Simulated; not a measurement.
A series of calculations on CH5Cl2FSi2

Part 1: Relaxation

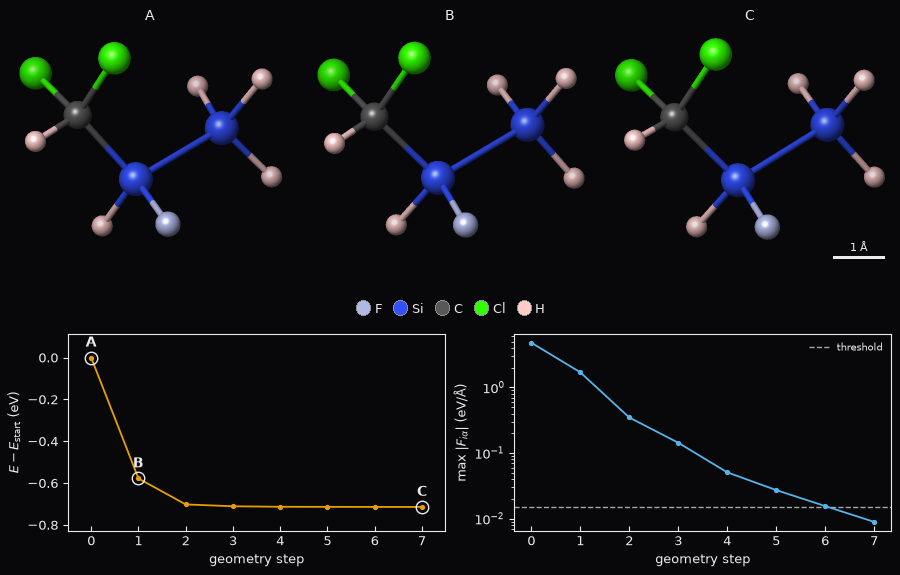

Frames of a relaxation of CH5Cl2FSi2, marked on the history of the run. Style: ball-and-stick. Shown at a tilt.

The run was meant to prepare an end point of a later path (torsion) calculation, from a guessed geometry; whether the relaxed structure still is that end point isn't judged here.

The calculation used RKS PBE0-D4/6-31G. Settings: no spin polarisation; force threshold 0.015 eV/Å; at most 40 steps.

What happens along the run?

A Si atom moves most after the best rigid fit: 0.14 Å. Largest moves by element: Si 0.14 Å, H 0.11 Å, Cl 0.11 Å, C 0.11 Å, F 0.07 Å. Some distances before and after: C–Cl 1.745 → 1.859 Å, C–Si 1.818 → 1.925 Å, C–H 1.175 → 1.089 Å, F–Si 1.625 → 1.707 Å. Bond angles that change, for instance: Si–Si–H 107.5° → 115.7°, F–Si–C 112.7° → 106.1°, C–Si–H 111.3° → 105.2°. After 7 geometry steps the energy has fallen by 0.714 eV. Largest force component: 4.8 eV/Å at the start, 0.0089 eV/Å at the end. From step 0 to 1: Si and H atoms move most (0.14 Å), energy −0.578 eV. From step 1 to 7: Cl and H atoms move most (0.08 Å), energy −0.136 eV.

Limits of the set-up: the basis has no polarisation functions, which atoms past neon need.

Part 2: Relaxation

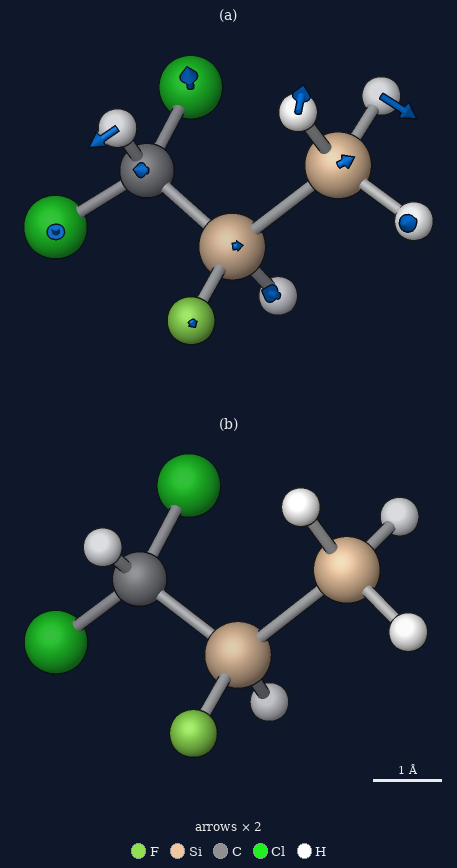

The structure of CH$_{5}$Cl$_{2}$FSi$_{2}$ before (top) and after (bottom) a relaxation, at one scale. The blue arrows give the displacements, magnified 2 times.

The picture is a ball-and-stick view, seen at a tilt.

The run was meant to prepare an end point of a later path (torsion) calculation, from a guessed geometry; whether the relaxed structure still is that end point isn't judged here.

The calculation used an electronic-structure code, RKS PBE0-D4/6-31G. Settings: no spin polarisation; force threshold 0.015 eV/Å; at most 40 steps.

**What changed between the two?**

An H atom moves most after the best rigid fit: 0.34 Å. By element the largest moves are H 0.34 Å, Cl 0.24 Å, Si 0.15 Å, C 0.15 Å, F 0.07 Å. Among the contacts that change: C–Si 1.818 → 1.924 Å, C–Cl 1.745 → 1.843 Å, C–Cl 1.766 → 1.862 Å, C–H 1.175 → 1.088 Å. Bond angles that change, for instance: Si–Si–H 107.5° → 116.2°, Si–C–Cl 113.5° → 106.9°, Si–C–H 108.7° → 115.2°. After 12 geometry steps the energy has fallen by 68.3 kJ/mol. Largest force component: 4.3 eV/Å at the start, 0.0085 eV/Å at the end.

Limits of the set-up: the basis has no polarisation functions, which atoms past neon need.

Part 3: Path

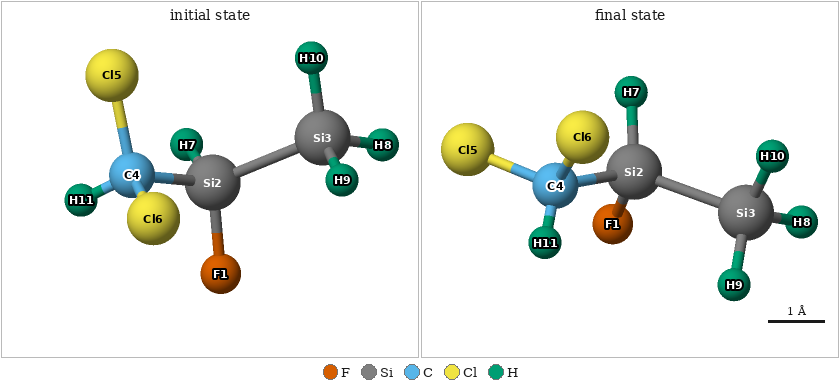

The two relaxed end points of a path for CH$_{5}$Cl$_{2}$FSi$_{2}$. The picture is a ball-and-stick view, seen from a free direction.

Level of theory: RKS PBE0-D4/6-31G.

Run with 7 movable images; climbing image; force threshold 0.05 eV/Å; iteration limit 32.

Start:
```xyz
11

F    -1.4116   -1.8714    0.1584
Si   -0.5906   -0.5164   -0.4758
Si    1.7235   -0.7151   -0.1326
C    -1.3151    1.0189    0.4311
Cl   -0.6471    2.5236   -0.4325
Cl   -0.8766    1.0361    2.2218
H    -1.0272   -0.3721   -1.9051
H     2.2121   -1.9255   -0.8732
H     2.0166   -0.8497    1.3292
H     2.3811    0.5136   -0.6858
H    -2.3997    1.1010    0.3851
```

End:
```xyz
11

F    -1.4950   -1.6474   -0.6498
Si   -0.4635   -0.2886   -0.6751
Si    1.6807   -0.9211    0.0529
C    -1.2280    0.9917    0.5407
Cl   -2.8720    1.5820   -0.0466
Cl   -0.0223    2.4048    0.6687
H    -0.5430    0.3331   -2.0354
H     2.0935   -2.1784   -0.6535
H     1.6574   -1.1518    1.5351
H     2.6368    0.1857   -0.2733
H    -1.3792    0.6330    1.5569
```

Q: Predict the minimum-energy path and its barrier.

A: The energy climbs by 0.077 eV to image 4 and then falls by 0.064 eV, so the end point sits at +0.013 eV. The motion is a rotation about the Si2–C4 bond by about 110°. No bond forms or breaks between the ends. Bond angles that change up to the highest image, for instance: Si2–C4–Cl5 106.9° → 110.8°, Si2–C4–H11 114.5° → 111.6°. The band converged in 6 iterations. The largest component of the band force went from 4.4 to 0.032 eV/Å. The climbing image converged on the top of the path. Its vibrational analysis gives one imaginary mode (35i cm⁻¹), as a transition state must have.

Energies of the converged images:

```json
{"image": "0", "path (Å)": "0.00", "E (eV)": "0.000"}
{"image": "1", "path (Å)": "0.56", "E (eV)": "0.010"}
{"image": "2", "path (Å)": "1.13", "E (eV)": "0.037"}
{"image": "3", "path (Å)": "1.69", "E (eV)": "0.065"}
{"image": "4", "path (Å)": "2.25", "E (eV)": "0.077"}
{"image": "5", "path (Å)": "2.79", "E (eV)": "0.069"}
{"image": "6", "path (Å)": "3.32", "E (eV)": "0.047"}
{"image": "7", "path (Å)": "3.86", "E (eV)": "0.023"}
{"image": "8", "path (Å)": "4.40", "E (eV)": "0.013"}
```

The geometry at the top of the path:

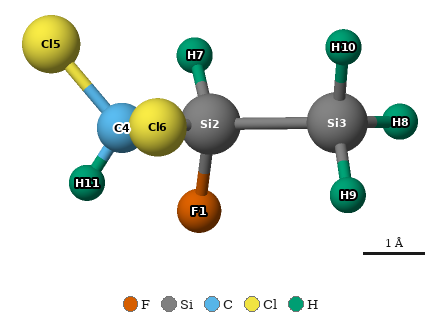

Limits of the set-up: the basis has no polarisation functions, which atoms past neon need.

The run took 3.9 min on 1 thread of Arm Neoverse V2 (shared host), peak memory 0.22 GiB.
